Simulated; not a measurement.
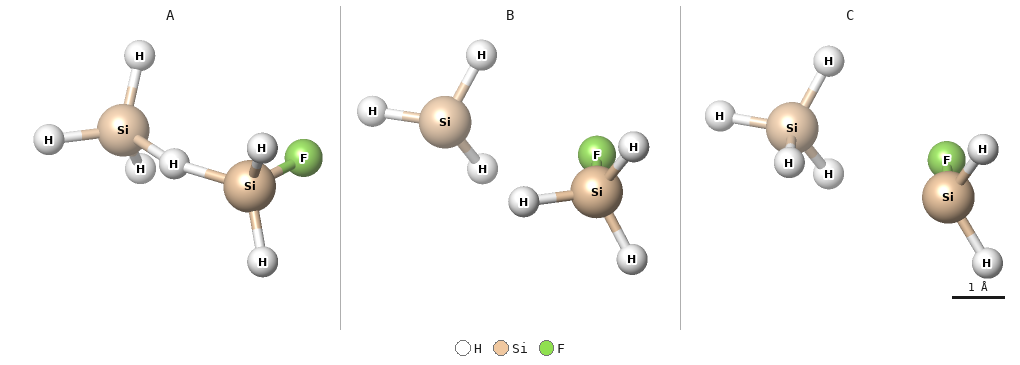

Three geometries of Si2H6F (multiplicity 2): a saddle point and the two relaxed ends that it joins, in shuffled order. Style: ball-and-stick. Shown from a free direction. Sticks join atoms that are closer than about 1.2 times the sum of their covalent radii (a little more with hydrogen).

Stationary points at PBE0-D4/def2-TZVP, single-point energies with PBE-QIDH, wB97M-V, r2SCAN-D4, CCSD(T)/CBS, RPA@PBE, BLYP-D4 (def2-TZVPP where no basis is named). The energies are electronic, without zero-point or thermal terms, and both ends are the relaxed geometries reached downhill from the saddle, with any fragments still in contact. CCSD(T)/CBS stands for a frozen-core estimate: MP2 correlation extrapolated from def2-TZVPP and def2-QZVPP, CCSD(T) minus MP2 from the smaller set.

Question: Which frame is the transition state, what reaction does it lead through, and what barrier is to be expected?

Answer: Frame A is the saddle point. Counted by bonded pieces, B holds SiH₃ + SiH₃F and C holds SiH₂F + SiH₄. From B over the saddle to C, a bond forms: H–Si (3.83 → 1.77 → 1.49 Å). A bond breaks: H–Si (1.48 → 1.76 → 3.41 Å). The saddle has one imaginary mode, 1018i cm⁻¹. The end B keeps a soft imaginary mode of 38i cm⁻¹, so it isn't quite a minimum. The end C keeps a soft imaginary mode of 43i cm⁻¹, so it isn't quite a minimum. With PBE-QIDH the barrier is 12.6 kcal/mol from B and 10.2 kcal/mol from C, and C lies 2.4 kcal/mol above B.

```
      level  barrier from B (kcal/mol)  barrier from C (kcal/mol)  C less B (kcal/mol)
   PBE-QIDH                       12.6                       10.2                  2.4
    wB97M-V                       11.7                        9.8                  1.9
  r2SCAN-D4                        8.4                        6.4                  1.9
CCSD(T)/CBS                       13.6                       11.0                  2.5
    RPA@PBE                       14.8                       12.5                  2.3
    BLYP-D4                        6.8                        5.7                  1.1
```

Against CCSD(T)/CBS, PBE-QIDH comes closest on the barrier from B (−1.0 kcal/mol) and BLYP-D4 misses most (−6.8 kcal/mol).

Limits of the set-up: the start holds two separate molecules, 3.2 Å apart at their closest, whose relative position is a soft coordinate.

Run times: 18 of the runs behind this (inputs of 9 atoms) needed 2.1 to 77 s of wall time each (median 4.3 s), on 4 threads of Arm Neoverse V1. Of these: BLYP-D4/def2-TZVPP (3 runs), 2.1 s each; r2SCAN-D4/def2-TZVPP (3 runs), 4.6 to 5.5 s each; wB97M-V/def2-TZVPP (3 runs), 9 to 11 s each; PBE0-D4/def2-TZVP vibrational analysis (3 runs), 73 to 77 s each. Launch command: `dft run in.yaml --threads 4 --pin off --events-out ev --progress --plain --max-ram 9574MiB`. The times give a sense of scale, and aren't a controlled comparison. The hosts were shared with other jobs. The program was a development build.
